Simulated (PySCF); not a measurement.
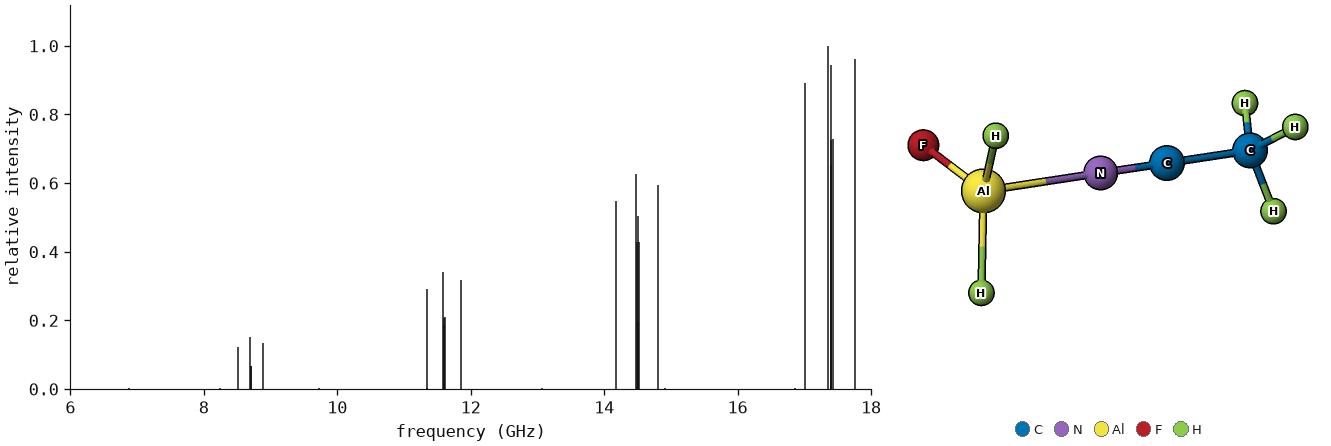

C₂H₅AlFN, SMILES CC#[N+][AlH2-][F], singlet. Simulated rotational absorption lines between 6 and 18 GHz at 10 K: rigid rotor with the equilibrium constants and dipole of one optimised conformer (PBE0-D3(BJ)/def2-SVP, PySCF), commonest isotopes; no centrifugal distortion, hyperfine structure, internal rotation or nuclear-spin weights; lines within 1 MHz of each other are summed.

**What are the rotational constants, and what kind of rotor is it?**

Rotational constants A, B, C = 12.27, 1.513, 1.388 GHz; Ray's κ = −0.98, a near-prolate asymmetric top.

**Which dipole components drive the lines?**

|μa|, |μb|, |μc| = 8.86, 0.46, 0.00 D; a-type lines carry 100 % of the intensity in this range.

Known limits of this run: coarse grid, loose stop and no frequency check, small forces are noise and the end may be a saddle.

Timing: the PBE0-D3(BJ)/def2-SVP geometry optimisation behind this (10 atoms in its input) took 30 s of wall time on one thread of Arm Neoverse V1, with a peak memory of 0.4 GiB. The host was shared with other jobs, which can slow a run.
